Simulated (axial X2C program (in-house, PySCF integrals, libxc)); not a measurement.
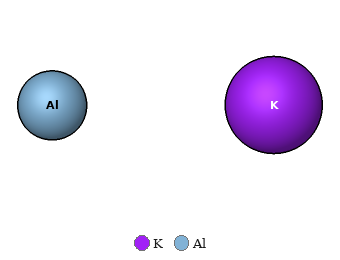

Fig. 1: The molecule at the reference distance of 3.363 Å.

## Relativistic diatomic calculation, with input and output: KAl⁺

- system: KAl⁺. The reference is closed-shell KAl; the roots are the vertical energies to take an electron from it, which leaves states of KAl⁺. The distance is the PBE0 minimum at charge 0.
- method: EOM-IP-CCSD, two-component X2C with atomic mean-field Coulomb and Gaunt terms, K dyall-cv3z, Al dyall-v3z (cores contracted) (axial X2C program (in-house, PySCF integrals, libxc))

### Results in brief

- outcome: converged
- HF energy of the reference KAl: −843.62665 hartree
- MP2 energy of the reference KAl: −843.92418 hartree
- CCSD energy of the reference KAl (with the MP2 share of the virtual spinors left out of the coupled-cluster step): −843.96394 hartree
- CCSD(T) energy of the reference KAl: −843.97503 hartree
- T1 diagnostic (spinor form; for a closed shell √2 times the usual value): 0.063
- hardware: 1 thread of AMD EPYC (Zen 4), 64 GiB of memory available, shared host
- wall time: 6.4 s
- peak memory: 0.74 GiB

### Input file
```
{"zs": [19, 13], "q": 1, "bas": ["dyall-cv3z", "dyall-v3z"], "r0": 3.22, "eom": "ip", "rq": 0, "thr": -2.0, "nmax": 95, "grid": [1, 0.96, 1.045, 0.92, 1.09, 1.15]}
```

The line is the task of a batch: nuclear charges, charge, bases, a first guess of the distance and further settings. This report covers the levels named above. The log is that of the reference distance 3.363 Å.

Launched within a batch (the task file carries these settings):
```bash
python <driver script> task.json out
```

### Log
```
two-component X2C + atomic mean field  HF
basis functions 147  fitting functions 674  grid points 5088
iter        total energy     max residual
   1       -843.613795150     1.72e-01
   2       -843.625390928     5.61e-03
   3       -843.625777021     3.37e-03
   4       -843.625823909     1.04e-03
   5       -843.625830934     2.13e-04
   6       -843.625833924     3.06e-04
   7       -843.625841785     6.51e-04
   8       -843.625866474     1.32e-03
   9       -843.625911670     4.94e-03
  10       -843.626006874     2.82e-03
  11       -843.626154115     2.68e-03
  12       -843.626443793     2.35e-03
  13       -843.626580929     5.18e-04
  14       -843.626629270     5.82e-04
  15       -843.626644906     3.19e-04
  16       -843.626645579     2.75e-04
  17       -843.626645774     2.46e-04
  18       -843.626646129     1.87e-04
  19       -843.626646355     1.42e-04
  20       -843.626646826     6.09e-05
  21       -843.626647065     2.84e-05
  22       -843.626647137     9.30e-06
  23       -843.626647144     3.73e-06
  24       -843.626647144     1.54e-06
converged
one-electron -1242.14151453  Coulomb 410.80597031  exact exchange -51.01554013  xc functional 0.00000000  nuclear repulsion 38.86612284  atomic mean-field constant -0.14168563
correlated 12  virtual 210  natural virtual 94  E(MP2) -0.297536212  MP2 remainder -0.011366656
iter   CCSD correlation   residual
   1     -0.313401319   1.63e-01
   2     -0.324222329   8.22e-02
   3     -0.325551900   3.90e-02
   4     -0.325637643   2.25e-02
   5     -0.325803178   1.16e-02
   6     -0.325800197   6.89e-03
   7     -0.325835144   5.26e-03
   8     -0.325851098   4.63e-03
   9     -0.325852277   4.03e-03
  10     -0.325882227   3.03e-03
  11     -0.325898186   2.19e-03
  12     -0.325919066   1.15e-03
  13     -0.325925270   6.36e-04
  14     -0.325929451   4.15e-04
  15     -0.325928845   2.32e-04
  16     -0.325929699   1.12e-04
  17     -0.325929687   5.38e-05
  18     -0.325929719   2.58e-05
  19     -0.325929712   1.79e-05
(T) -0.011082330003891102  T1 0.0626  D1 0.1519  max T2 0.151
EOM-IP-CCSD roots
2*Omega      energy/Eh   energy/eV  one-particle weight
    1       0.16327141      4.4428      0.890
    1       0.20939798      5.6980      0.008
    1       0.31585452      8.5948      0.061
    1       0.33695793      9.1691      0.681
    3       0.21238957      5.7794      0.000
    3       0.34493115      9.3861      0.000
    3       0.35721702      9.7204      0.000
    5       0.34902537      9.4975      0.000
```

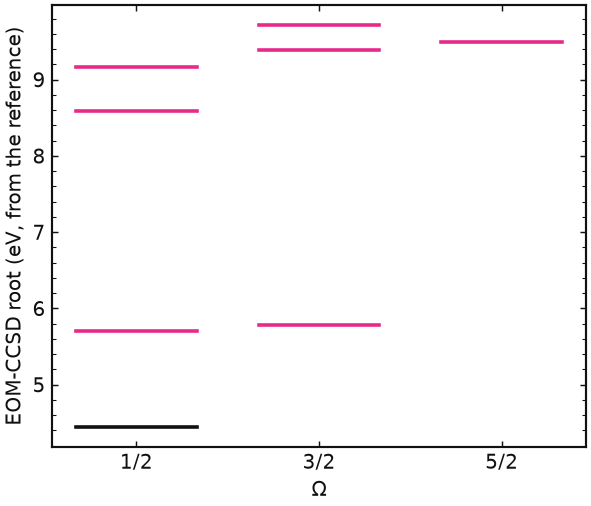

Fig. 2: EOM-CCSD roots by Ω at 3.36 Å; roots whose one-particle weight is under 0.8 have the second colour. The lowest has Ω = 1/2 and lies at 4.443 eV, with one-particle weight 0.89. 7 of the 8 roots are less well described at this level.
